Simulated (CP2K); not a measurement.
# A workflow on CH5AlOSe (SMILES [OH][AlH][CH2][SeH]), part 2 of 2

CP2K 2026.2. Earlier steps stand in the parts before.

## (3) The harmonic vibrations at GFN2-xTB (run 2)

File gas.inp:

```
&global
  project_name gas
  run_type VIBRATIONAL_ANALYSIS
  print_level LOW
&end global

&force_eval
  method QUICKSTEP
  &dft
    charge 0
    multiplicity 1
    &qs
      method XTB
      eps_default 1.0E-10
      &xtb
        gfn_type TBLITE
        &tblite
          method GFN2
        &end tblite
        check_atomic_charges F
      &end xtb
    &end qs
    &poisson
      periodic NONE
      poisson_solver ANALYTIC
    &end poisson
    &scf
      scf_guess ATOMIC
      eps_scf 1.0E-08
      max_scf 150
      added_mos 4
      &diagonalization
        algorithm STANDARD
      &end diagonalization
      &mixing
        method DIRECT_P_MIXING
        alpha 0.4
      &end mixing
      &smear ON
        method FERMI_DIRAC
        electronic_temperature [K] 300
      &end smear
    &end scf
    &print
      &moments
        periodic F
        reference COM
        max_moment 1
      &end moments
      &mulliken OFF
      &end mulliken
      &hirshfeld OFF
      &end hirshfeld
    &end print
  &end dft
  &subsys
    &cell
      abc [angstrom] 15 15.4 17.1
      periodic NONE
    &end cell
    &coord
      SCALED T
      O    0.43962933   0.58886032   0.40265058
      Al   0.45098193   0.55321461   0.49219310
      C    0.52749220   0.45014331   0.51940216
      Se   0.51908933   0.43177994   0.63321947
      H    0.43168587   0.61078273   0.35134731
      H    0.40152633   0.59978234   0.55818357
      H    0.50692147   0.38921727   0.49147357
      H    0.59847367   0.45835968   0.50581655
      H    0.45803747   0.50342649   0.64865269
    &end coord
  &end subsys
&end force_eval

&vibrational_analysis
  dx 0.01
  intensities T
  nproc_rep 1
  &print
    &program_run_info ON
    &end program_run_info
  &end print
&end vibrational_analysis
```

Run with:

```
OMP_NUM_THREADS=1 cp2k.psmp -i gas.inp -o gas.out
```

Output:

```text
CP2K| version string:                                       CP2K version 2026.2
 CP2K| Input file name                                                   gas.inp

 GLOBAL| Basis set file name                                           BASIS_SET
 GLOBAL| Potential file name                                           POTENTIAL
 GLOBAL| Coordinate file name                                      __STD_INPUT__
 GLOBAL| Method name                                                        CP2K
 GLOBAL| Project name                                                        gas
 GLOBAL| Run type                                           VIBRATIONAL_ANALYSIS
 GLOBAL| FFT library                                                       FFTW3
 GLOBAL| Diagonalization library                                       ScaLAPACK
 GLOBAL| Global print level                                                  LOW
 GLOBAL| Total number of message passing processes                             1
 GLOBAL| Number of threads for this process                                    1
 GLOBAL| CPU model name                                                  UNKNOWN

 GENERATE|  Preliminary Number of Bonds generated:                             0
 GENERATE|  Achieved consistency in connectivity generation.

                  #####   #####        #     #   #     #       #
                 #     # #     #      #    ##### #     #   # #####  ####
                 #     # #           #       #   ###   #       #   #    #
                 #     #  #####     #        #   #  #  #   #   #   ######
                 #   # #       #   #         #   #   # #   #   #   #
                 #    #  #     #  #          #   #  #  # # #   #    #   #
                  #### #  #####  #           #   ###   ##  #   #     ###

                                   GFN2-xTB
                                 Version 0.0

 TOTAL NUMBERS AND MAXIMUM NUMBERS

  Total number of            - Atomic kinds:                                   5
                             - Atoms:                                          9
                             - Shell sets:                                    15
                             - Shells:                                        15
                             - Primitive Cartesian functions:                 53
                             - Cartesian basis functions:                     33
                             - Spherical basis functions:                     31

  Maximum angular momentum of the orbital basis functions:                     2

 SCF PARAMETERS         Density guess:                                    ATOMIC
                        --------------------------------------------------------
                        max_scf:                                             150
                        max_scf_history:                                       0
                        max_diis:                                              4
                        --------------------------------------------------------
                        eps_scf:                                        1.00E-08
                        eps_scf_history:                                0.00E+00
                        eps_diis:                                       1.00E-01
                        eps_eigval:                                     1.00E-05
                        --------------------------------------------------------
                        level_shift [a.u.]:                             0.000000
                        added MOs                                        19    0
                        --------------------------------------------------------
                        Mixing method:                           DIRECT_P_MIXING
                        --------------------------------------------------------
                        Smear method:                                FERMI_DIRAC
                        Electronic temperature [K]:                        300.0
                        Electronic temperature [a.u.]:                  9.50E-04
                        Accuracy threshold:                             1.00E-10
                        --------------------------------------------------------
                        No outer SCF

 *******************************************************************************
 *******************************************************************************
 **                                                                           **
 **  #  #   #    #                  #     #                      ##           **
 **  #  #        ###   # ##   ###  ####         ##   # #    ###   #           **
 **  #  #   #    #  #  ##    #  #   #     #    #  #  ## #  #  #   #           **
 **   ##    #    #  #  #     # ##   #     #    #  #  #  #  # ##   #           **
 **   ##    #    ###   #      # #    ##   #     ##   #  #   # #  ###          **
 **                                                                           **
 **   ##               ##                 #                                   **
 **  #  #  # #    ###   #    #  #   ###         ###                           **
 **  #  #  ## #  #  #   #    #  #  ##     #    ##                             **
 **                           ##                                              **
 **                                       2008 - 2015                         **
 *******************************************************************************
 *******************************************************************************

  (   0 :    0,   0)

[... 9 lines left out ...]
  Dipole moment [Debye]
[... 9 lines left out ...]
  Dipole moment [Debye]
[... 9 lines left out ...]
  Dipole moment [Debye]
[... 9 lines left out ...]
  Dipole moment [Debye]
[... 9 lines left out ...]
  Dipole moment [Debye]
[... 9 lines left out ...]
  Dipole moment [Debye]
[... 9 lines left out ...]
  Dipole moment [Debye]
[... 9 lines left out ...]
  Dipole moment [Debye]
[... 9 lines left out ...]
  Dipole moment [Debye]
[... 9 lines left out ...]
  Dipole moment [Debye]
[... 9 lines left out ...]
  Dipole moment [Debye]
[... 9 lines left out ...]
  Dipole moment [Debye]
[... 9 lines left out ...]
  Dipole moment [Debye]
[... 9 lines left out ...]
  Dipole moment [Debye]
[... 9 lines left out ...]
  Dipole moment [Debye]
[... 9 lines left out ...]
  Dipole moment [Debye]
[... 9 lines left out ...]
  Dipole moment [Debye]
[... 9 lines left out ...]
  Dipole moment [Debye]
[... 9 lines left out ...]
  Dipole moment [Debye]
[... 9 lines left out ...]
  Dipole moment [Debye]
[... 9 lines left out ...]
  Dipole moment [Debye]
[... 9 lines left out ...]
  Dipole moment [Debye]
[... 9 lines left out ...]
  Dipole moment [Debye]
[... 9 lines left out ...]
  Dipole moment [Debye]
[... 9 lines left out ...]
  Dipole moment [Debye]
[... 9 lines left out ...]
  Dipole moment [Debye]
[... 9 lines left out ...]
  Dipole moment [Debye]
[... 9 lines left out ...]
  Dipole moment [Debye]
[... 9 lines left out ...]
  Dipole moment [Debye]
[... 9 lines left out ...]
  Dipole moment [Debye]
[... 9 lines left out ...]
  Dipole moment [Debye]
[... 9 lines left out ...]
  Dipole moment [Debye]
[... 9 lines left out ...]
  Dipole moment [Debye]
[... 9 lines left out ...]
  Dipole moment [Debye]
[... 9 lines left out ...]
  Dipole moment [Debye]
[... 9 lines left out ...]
  Dipole moment [Debye]
[... 9 lines left out ...]
  Dipole moment [Debye]
[... 9 lines left out ...]
  Dipole moment [Debye]
[... 9 lines left out ...]
  Dipole moment [Debye]
[... 9 lines left out ...]
  Dipole moment [Debye]
[... 9 lines left out ...]
  Dipole moment [Debye]
[... 9 lines left out ...]
  Dipole moment [Debye]
[... 9 lines left out ...]
  Dipole moment [Debye]
[... 9 lines left out ...]
  Dipole moment [Debye]
[... 9 lines left out ...]
  Dipole moment [Debye]
[... 9 lines left out ...]
  Dipole moment [Debye]
[... 9 lines left out ...]
  Dipole moment [Debye]
[... 9 lines left out ...]
  Dipole moment [Debye]
[... 9 lines left out ...]
  Dipole moment [Debye]
[... 9 lines left out ...]
  Dipole moment [Debye]
[... 9 lines left out ...]
  Dipole moment [Debye]
[... 9 lines left out ...]
  Dipole moment [Debye]
[... 9 lines left out ...]
  Dipole moment [Debye]
[... 9 lines left out ...]
  Dipole moment [Debye]
[... 55 lines left out ...]
 VIB| Hessian in cartesian coordinates (mass weighted)
[... 95 lines left out ...]
 VIB| Frequencies after removal of the rotations and translations

 VIB| Internal  Low frequencies ---
 VIB|  7.4624968E-02  2.9678875E-01  5.2197414E-01  5.6540599E-01  3.1592351E+00
 VIB|  4.5156850E+00  5.2237878E+00  5.6812345E+00  6.8017212E+00  7.3817532E+00
 VIB|  8.4656758E+00  1.1373674E+01  1.7300958E+01  1.9237563E+01  2.2483506E+01
 VIB|  4.1336485E+01  7.0476581E+01  7.6559503E+01  1.7132800E+02  1.7366811E+02
 VIB|  2.9292630E+02
 VIB| No Raman intensities available. Check input

 VIB|                        NORMAL MODES - CARTESIAN DISPLACEMENTS
 VIB|
 VIB|                         1                    2                    3
 VIB|Frequency (cm^-1)  5.9955138076E+01    1.1956609473E+02    1.5856554466E+02
 VIB|IR int (KM/Mole)   2.1466003728E-01    1.0945022761E+00    1.5033796851E+00
 VIB|Red.Masses (a.u.)  3.8024220758E+00    6.1431737889E+00    9.5439562006E+00
 VIB|Frc consts (a.u.)  5.1725486316E-04    3.3235356035E-03    9.0810805881E-03
  ATOM  EL               X     Y     Z       X     Y     Z       X     Y     Z
     1  O              -0.21 -0.16 -0.03    0.12 -0.11 -0.22   -0.28  0.39 -0.14
     2  Al              0.15  0.11  0.03   -0.15  0.21 -0.07    0.09 -0.04 -0.33
     3  C               0.18  0.14  0.03   -0.19  0.22  0.07    0.03 -0.05  0.06
[... 5 lines of this table left out ...]
     9  H               0.28  0.22  0.05    0.07 -0.14  0.31   -0.01 -0.10  0.08

 VIB|                         4                    5                    6
 VIB|Frequency (cm^-1)  1.6503062045E+02    3.9009941587E+02    4.6638668808E+02
 VIB|IR int (KM/Mole)   1.5303791542E+01    7.6640219525E+00    8.1339152362E+01
 VIB|Red.Masses (a.u.)  1.1163611198E+00    1.1029646120E+00    1.1396794641E+00
 VIB|Frc consts (a.u.)  1.1506022327E-03    6.3518995786E-03    9.3813742092E-03
  ATOM  EL               X     Y     Z       X     Y     Z       X     Y     Z
     1  O              -0.03 -0.03 -0.00    0.02  0.02  0.00   -0.05  0.06  0.03
     2  Al              0.04  0.03  0.01   -0.04 -0.03 -0.01    0.00 -0.00  0.00
     3  C              -0.03 -0.02 -0.01   -0.03 -0.02 -0.01    0.02 -0.02  0.01
[... 5 lines of this table left out ...]
     9  H              -0.77 -0.60 -0.14    0.00  0.00  0.00   -0.00  0.01 -0.04

 VIB|                         7                    8                    9
 VIB|Frequency (cm^-1)  5.0162259780E+02    5.2312525193E+02    5.7239224383E+02
 VIB|IR int (KM/Mole)   1.1034900638E+02    1.5231907230E+01    1.1353010982E+01
 VIB|Red.Masses (a.u.)  1.1556545027E+00    4.9820091360E+00    1.4053442090E+00
 VIB|Frc consts (a.u.)  1.1004584424E-02    5.1594966339E-02    1.7424552519E-02
  ATOM  EL               X     Y     Z       X     Y     Z       X     Y     Z
     1  O               0.08  0.06  0.01    0.02 -0.01 -0.06   -0.02 -0.02 -0.00
     2  Al             -0.01 -0.01 -0.00   -0.11  0.13  0.03    0.06  0.05  0.01
     3  C              -0.00 -0.00 -0.00    0.22 -0.19 -0.40   -0.11 -0.09 -0.02
[... 5 lines of this table left out ...]
     9  H              -0.01 -0.01  0.00   -0.00  0.13 -0.58    0.08  0.06  0.02

 VIB|                        10                   11                   12
 VIB|Frequency (cm^-1)  5.9629901190E+02    6.3857975362E+02    7.4017553104E+02
 VIB|IR int (KM/Mole)   5.7519509277E+01    1.3080038593E+02    1.2344730518E+01
 VIB|Red.Masses (a.u.)  4.8618277561E+00    1.0514949632E+00    1.1048634045E+00
 VIB|Frc consts (a.u.)  6.5421303479E-02    1.6226652345E-02    2.2907066774E-02
  ATOM  EL               X     Y     Z       X     Y     Z       X     Y     Z
     1  O              -0.00 -0.02  0.11    0.00 -0.01  0.03   -0.00  0.00 -0.01
     2  Al              0.10 -0.13 -0.01    0.00 -0.01  0.01   -0.01  0.01  0.01
     3  C              -0.16  0.29 -0.38    0.02 -0.03  0.02    0.05 -0.05 -0.06
[... 5 lines of this table left out ...]
     9  H               0.02 -0.08  0.23   -0.00  0.04 -0.14    0.01 -0.22  0.93

 VIB|                        13                   14                   15
 VIB|Frequency (cm^-1)  9.1289199762E+02    9.6262992027E+02    1.0406779204E+03
 VIB|IR int (KM/Mole)   2.2826279460E+02    9.3808822950E-01    1.2221232399E+00
 VIB|Red.Masses (a.u.)  8.3500696307E+00    1.0460460725E+00    1.2408941487E+00
 VIB|Frc consts (a.u.)  2.6334212886E-01    3.6682672668E-02    5.0857951398E-02
  ATOM  EL               X     Y     Z       X     Y     Z       X     Y     Z
     1  O              -0.06  0.18 -0.49    0.00  0.00  0.00    0.00 -0.01  0.02
     2  Al              0.06 -0.14  0.32   -0.01 -0.00 -0.00   -0.01  0.01 -0.02
     3  C              -0.01  0.00  0.01   -0.04 -0.03 -0.01    0.06 -0.10  0.07
[... 5 lines of this table left out ...]
     9  H              -0.01  0.00  0.06    0.03  0.02  0.00   -0.01 -0.03  0.20

 VIB|                        16                   17                   18
 VIB|Frequency (cm^-1)  1.4110782656E+03    1.8424967997E+03    1.9203654390E+03
 VIB|IR int (KM/Mole)   9.3316040206E+00    1.6032020000E+02    3.7838028247E+01
 VIB|Red.Masses (a.u.)  1.0754992767E+00    1.0435046340E+00    1.0218717813E+00
 VIB|Frc consts (a.u.)  8.1040809924E-02    1.3406002969E-01    1.4261185007E-01
  ATOM  EL               X     Y     Z       X     Y     Z       X     Y     Z
     1  O               0.00 -0.00 -0.00   -0.00 -0.00  0.00    0.00  0.00 -0.00
     2  Al             -0.00  0.00  0.00    0.02 -0.02 -0.03   -0.00  0.00  0.00
     3  C              -0.04  0.05  0.05   -0.00  0.00 -0.00    0.00 -0.00  0.00
[... 5 lines of this table left out ...]
     9  H               0.01 -0.03  0.05    0.08 -0.10 -0.02    0.62 -0.75 -0.19

 VIB|                        19                   20                   21
 VIB|Frequency (cm^-1)  2.8727544093E+03    2.8923068482E+03    3.7563280383E+03
 VIB|IR int (KM/Mole)   1.1467460084E+01    6.0083597275E+00    1.3099907464E+02
 VIB|Red.Masses (a.u.)  1.0989439050E+00    1.0508937617E+00    1.0699921905E+00
 VIB|Frc consts (a.u.)  3.4321318961E-01    3.3268942052E-01    5.7134584941E-01
  ATOM  EL               X     Y     Z       X     Y     Z       X     Y     Z
     1  O               0.00  0.00  0.00    0.00 -0.00 -0.00   -0.01  0.02 -0.06
     2  Al             -0.00 -0.00 -0.00   -0.00  0.00  0.00    0.00 -0.00  0.00
     3  C              -0.07 -0.06 -0.01   -0.04  0.04  0.03    0.00 -0.00  0.00
[... 5 lines of this table left out ...]
     9  H              -0.00 -0.00 -0.00   -0.00  0.00  0.00   -0.00  0.00  0.00

 MEMORY| Estimated peak process memory [MiB]                                 148

 -------------------------------------------------------------------------------
 -                                                                             -
 -                                T I M I N G                                  -
 -                                                                             -
 -------------------------------------------------------------------------------
 SUBROUTINE                       CALLS  ASD         SELF TIME        TOTAL TIME
                                MAXIMUM       AVERAGE  MAXIMUM  AVERAGE  MAXIMUM
 CP2K                                 1  1.0    0.003    0.003    2.928    2.928
 vb_anal                              1  2.0    2.897    2.897    2.918    2.918
 -------------------------------------------------------------------------------

 -------------------------------------------------------------------------------
```

Wall time 3.3 s (1 thread of Arm Neoverse N1, shared host); peak memory 0.14 GiB.

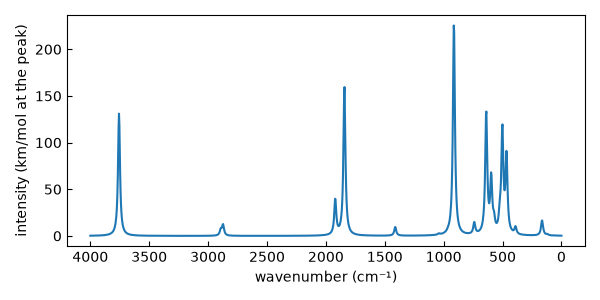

Harmonic infrared spectrum, unscaled, lines broadened by 10 cm⁻¹.

## (4) What came out

This closing draws on all 2 parts.

```
                                                  quantity         value
                  run 1, GFN2-xTB: total energy at the end  -13.04857 Eh
run 1, GFN2-xTB: dipole moment (from atomic charges alone)        3.01 D
               run 2, GFN2-xTB: lowest harmonic wavenumber       60 cm⁻¹
              run 2, GFN2-xTB: highest harmonic wavenumber     3756 cm⁻¹
                        run 2, GFN2-xTB: zero-point energy  134.8 kJ/mol
```

**Reading.** The dipole (run 1, GFN2-xTB) comes from point charges on the atoms alone, without atomic dipoles, so it is partial. The optimisation (run 1, GFN2-xTB) took 1 steps and changed the energy by -0.000 eV. All 21 modes (run 2, GFN2-xTB) are real, so the shape is a minimum at this level.
